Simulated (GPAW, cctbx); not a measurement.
# How the cutoff changes the density of Sr₃SnO

Sr₃SnO, cubic, space group Pm3̄m (No. 221); a = 5.181 Å. Three structure factors of the conventional cell, by PBE in GPAW, with cutoffs from 300 eV to 750 eV on a 5 × 5 × 5 mesh. The geometry is the one relaxed with PBE.

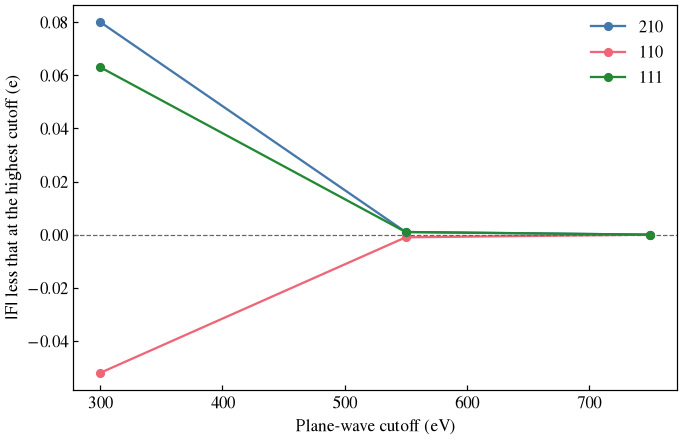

At 300 eV the worst of the three is off by 0.080 e from the last run. From 550 eV on, all three stay within 0.005 e of it. Bonding changes these structure factors by 0.50, 0.49 and 0.37 e.

Values given without a source come from calculations.

Measured cost of the runs behind these results (Sr3SnO), on shared hosts:

| program | run | level | atoms | k-mesh | cutoff | hardware | runs | wall time |
| --- | --- | --- | --- | --- | --- | --- | --- | --- |
| GPAW | SCF and density | PBE | 5 | 5×5×5 | 550 eV | 4 MPI ranks of Arm Neoverse N1 | 1 | 20 s |
| cctbx | structure factors | – | – | – | – | 1 thread of Arm Neoverse N1 | 3 | 0.45 to 0.48 s each |
| GPAW | SCF and density | PBE | 5 | 5×5×5 | 300 eV | 4 MPI ranks of Arm Neoverse N1 | 1 | 12 s |
| GPAW | SCF and density | PBE | 5 | 5×5×5 | 750 eV | 4 MPI ranks of Arm Neoverse N1 | 1 | 29 s |

Each time is that of one step. Some steps read the files of earlier runs, which need not all be listed here.
